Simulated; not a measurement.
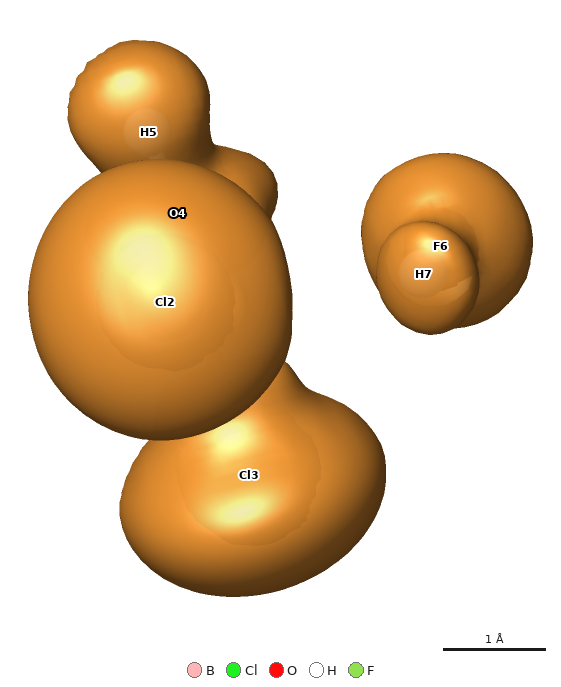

*BCl2HO···HF. Isosurface of the ELF at 0.75 (orange), seen at a tilt. Core shells and regions of very low density are left out.*

Not at a stationary point (largest force 0.8 eV/Å).

These are results of RKS PBE0-D4/def2-SVP, not measurements.

| atom | x (Å) | y (Å) | z (Å) |
| --- | --- | --- | --- |
| B | 0.0765 | -0.3625 | -0.0142 |
| Cl | -0.0118 | -0.6964 | 1.7861 |
| Cl | 1.6409 | -0.3232 | -0.7770 |
| O | -1.0398 | -0.3111 | -0.7428 |
| H | -1.8397 | -0.3960 | -0.2155 |
| F | 0.0788 | 2.0781 | 0.6304 |
| H | 0.3680 | 1.8263 | 1.4722 |

Describe the localisation domains.

Answer. The ELF exceeds this value in two regions on Cl in which the atom's valence shell and bonds are merged, one joined region spread over several atoms (F, H), in which their bonds and any lone pairs are merged and one joined region spread over several atoms (H, O), in which their bonds and any lone pairs are merged.

Values along some short contacts:
B1···F6 (2.52 Å): the ELF is about 0.05 at the midpoint. B–O (1.33 Å): the ELF peaks at about 0.90 between the atoms; a short, strongly polar bond.

Time and hardware: the PBE0-D4/def2-SVP relaxation behind this (7 atoms in its input) took 23 s of wall time on 2 threads of Arm Neoverse V1, with a peak memory of 0.18 GiB. The command was `dft run input.yaml --threads 2 --pin off --max-ram 3072MiB --backend cpu --events-out ev --progress --plain --runs-dir out`. The host was shared, and the program was a development build.
